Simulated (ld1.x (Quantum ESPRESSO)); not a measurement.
## Run report: Yb, pseudopotential generation

- system: ytterbium (Yb, Z = 70), core [Kr] 4d10 5s2, reference valence 4f14 5p6 5d0 6s1 6p1, valence charge 22.
- method: ultrasoft potential, PBE, scalar-relativistic, made with ld1.x (Quantum ESPRESSO) 7.5

## The input
```
 &input
   title='Yb', zed=70., rel=1, dft='PBE', iswitch=3,
   config='[Xe] 4f14 5d0 6s1 6p1',
   nld=4, rlderiv=3.15, eminld=-4.0, emaxld=5.0, deld=0.02
 /
 &inputp
   pseudotype=3, tm=.true., lloc=-2, rcloc=0.90,
   nlcc=.false.,
   which_augfun='PSQ', rmatch_augfun_nc=.true.,
   file_pseudopw='Yb.UPF', file_wfcaegen='ae.wfc', file_wfcncgen='nc.wfc', file_beta='beta', file_chi='chi', file_wfcusgen='us.wfc'
 /
8
6S  1  0   1.00   0.00  2.15  2.90  0.0
6S  1  0   0.00   0.30  2.15  2.90  0.0
5P  2  1   6.00   0.00  1.90  2.20  0.0
6P  3  1   1.00   0.00  1.90  2.20  0.0
5D  3  2   0.00   0.00  2.15  2.50  0.0
5D  3  2   0.00   0.20  2.15  2.50  0.0
4F  4  3  14.00   0.00  0.70  0.90  0.0
4F  4  3   0.00   2.25  0.70  0.90  0.0
 &test
   configts(1)='4f14 5p6 5d0 6s1 6p1'
 /
```

Run as:
```bash
ld1.x < Yb.in > Yb.out
```

## Log
```
     Program LD1 v.7.5
     --------------------------- All-electron run ----------------------------

     Yb
     scalar relativistic calculation

     atomic number is 70.00
     dft =PBE   lsd =0 sic =0 latt =0  beta=0.20 tr2=1.0E-14
     Exchange-correlation= PBE
                           (   1   4   3   4   0   0   0)
     mesh =1269 r(mesh) =  99.63413 a.u. xmin = -7.00 dx = 0.01250
     1 Ry =  13.60569312 eV, c = 137.03599908

     n l     nl                  e(Ry)          e(Ha)          e(eV)
     1 0     1S 1( 2.00)     -4501.6013     -2250.8007    -61247.4063
     2 0     2S 1( 2.00)      -762.7711      -381.3856    -10378.0302
     2 1     2P 1( 6.00)      -672.2046      -336.1023     -9145.8096
     3 0     3S 1( 2.00)      -172.0154       -86.0077     -2340.3881
     3 1     3P 1( 6.00)      -144.7197       -72.3598     -1969.0117
     4 0     4S 1( 2.00)       -33.9330       -16.9665      -461.6815
     4 1     4P 1( 6.00)       -24.9760       -12.4880      -339.8158
     3 2     3D 1(10.00)      -111.5134       -55.7567     -1517.2173
     5 0     5S 1( 2.00)        -4.1574        -2.0787       -56.5649
     5 1     5P 1( 6.00)        -2.1351        -1.0676       -29.0500
     4 2     4D 1(10.00)       -13.1931        -6.5966      -179.5018
     4 3     4F 1(14.00)        -0.3377        -0.1688        -4.5941
     5 2     5D 1( 0.00)        -0.1279        -0.0640        -1.7405
     6 0     6S 1( 1.00)        -0.3542        -0.1771        -4.8194
     6 1     6P 1( 1.00)        -0.1317        -0.0658        -1.7916

     final scf error:  8.8E-15 reached in  39 iterations

     Etot =  -28119.403492 Ry,  -14059.701746 Ha, -382583.974716 eV

     Ekin =   30648.005468 Ry,   15324.002734 Ha,  416987.357228 eV
     Encl =  -69216.186689 Ry,  -34608.093344 Ha, -941734.195229 eV
     Eh   =   11034.252093 Ry,    5517.126047 Ha,  150128.647821 eV
     Exc  =    -585.474365 Ry,    -292.737182 Ha,   -7965.784536 eV

     normalization and overlap integrals

     s(1S/1S) =  1.000000  <r> =   0.0197  <r2> =    0.0005  r(max) =   0.0123
     s(2S/2S) =  1.000000  <r> =   0.0833  <r2> =    0.0082  r(max) =   0.0708
     s(2P/2P) =  1.000000  <r> =   0.0741  <r2> =    0.0067  r(max) =   0.0572
     s(3S/3S) =  1.000000  <r> =   0.2167  <r2> =    0.0537  r(max) =   0.1997
     s(3P/3P) =  1.000000  <r> =   0.2162  <r2> =    0.0542  r(max) =   0.1972
     s(4S/4S) =  1.000000  <r> =   0.4879  <r2> =    0.2688  r(max) =   0.4557
     s(4P/4P) =  1.000000  <r> =   0.5183  <r2> =    0.3057  r(max) =   0.4790
     s(3D/3D) =  1.000000  <r> =   0.1961  <r2> =    0.0451  r(max) =   0.1595
     s(5S/5S) =  1.000000  <r> =   1.2081  <r2> =    1.6459  r(max) =   1.0661
     s(5P/5P) =  1.000000  <r> =   1.4478  <r2> =    2.3947  r(max) =   1.2386
     s(4D/4D) =  1.000000  <r> =   0.5601  <r2> =    0.3644  r(max) =   0.4912
     s(4F/4F) =  1.000000  <r> =   0.7881  <r2> =    0.8711  r(max) =   0.4851
     s(5D/5D) =  1.000000  <r> =   3.3440  <r2> =   14.4937  r(max) =   2.0168
     s(6S/6S) =  1.000000  <r> =   3.8225  <r2> =   16.6745  r(max) =   3.2027
     s(6P/6P) =  1.000000  <r> =   5.4983  <r2> =   34.8038  r(max) =   4.5449

     ------------------------ End of All-electron run ------------------------

     --------------------- Generating US pseudopotential ---------------------

      Generating local potential from pseudized AE potential:
      Matching radius rcloc =   0.9000
      Enforcing V''(0)=0 (lloc=-2)

      Local pseudo, rcloc= 0.906 Estimated cut-off energy=    38.79 Ry
      Wfc-us  6S rcutus= 2.934  Estimated cut-off energy=    14.17 Ry
      Wfc-us  6S rcutus= 2.934  Estimated cut-off energy=     5.94 Ry
      Wfc-us  5P rcutus= 2.174  Estimated cut-off energy=    17.83 Ry
      Wfc-us  6P rcutus= 2.174  Estimated cut-off energy=    32.35 Ry
      Wfc-us  5D rcutus= 2.526  Estimated cut-off energy=    17.61 Ry
      Wfc-us  5D rcutus= 2.526  Estimated cut-off energy=    18.64 Ry
      Wfc-us  4F rcutus= 0.906  Estimated cut-off energy=   191.29 Ry
      Wfc-us  4F rcutus= 0.906  Estimated cut-off energy=   216.95 Ry

     Q pseudized with Bessel functions
     Expected ecutrho=    1142.6568 due to l1=  3   l2=  3

       Warning: n=1, l=0 expected 0 nodes, found 1
       Setting wfc to zero for this iteration
       (This warning will only be printed once per wavefunction)

       Zero norm: self consistency problem; state:  4 (l=  0, j=0.0)

 %%%%%%%%%%%%%%%%%%%%%%%%%%%%%%%%%%%%%%%%%%%%%%%%%%%%%%%%%%%%%%%%%%%%%%%%%%%%%%
     Error in routine chargeps (1):
     negative rho
 %%%%%%%%%%%%%%%%%%%%%%%%%%%%%%%%%%%%%%%%%%%%%%%%%%%%%%%%%%%%%%%%%%%%%%%%%%%%%%

     stopping ...
```

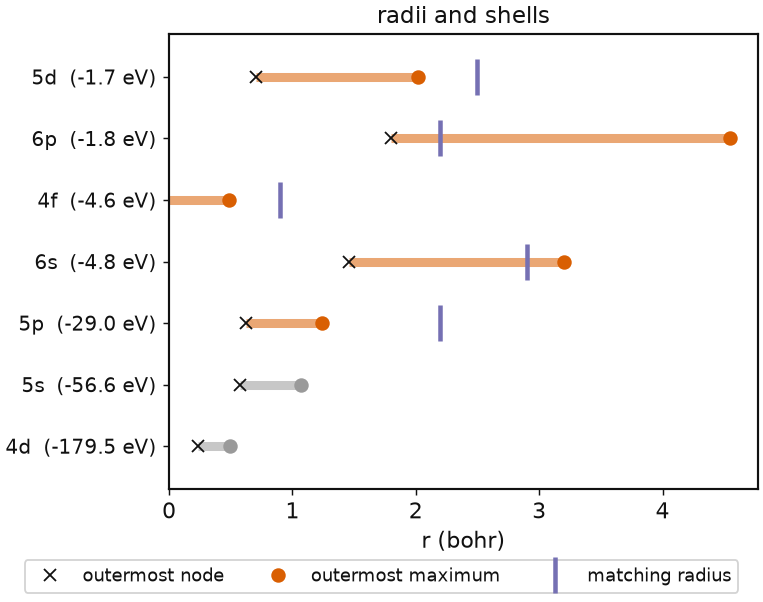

Fig. 1: Outer shells of the all-electron reference atom: each bar runs from the outermost node (or the nucleus) to the outermost maximum of u(r); the tick is the radius chosen for the pseudo-wave. Shells without a tick have no pseudo-wave of their own. Levels, nodes and maxima are from ld1.x, scalar-relativistic.

- Radii against the shells: 5p: 2.20 bohr, outside the maximum; 6s: 2.90 bohr, between node and maximum; 4f: 0.90 bohr, outside the maximum; 6p: 2.20 bohr, between node and maximum; 5d: 2.50 bohr, outside the maximum.

## Outcome

| quantity | value |
| --- | --- |
| outcome | ended with an error |
| hardware | 1 CPU thread, shared host |

## Diagnosis

The generator stopped with the message “chargeps: negative rho”. In words: the spherical valence density built from the smooth waves and the augmentation charge turned negative at some radius.

Timing: the run behind this lasted 0.27 s of wall time on one thread (processor not recorded).
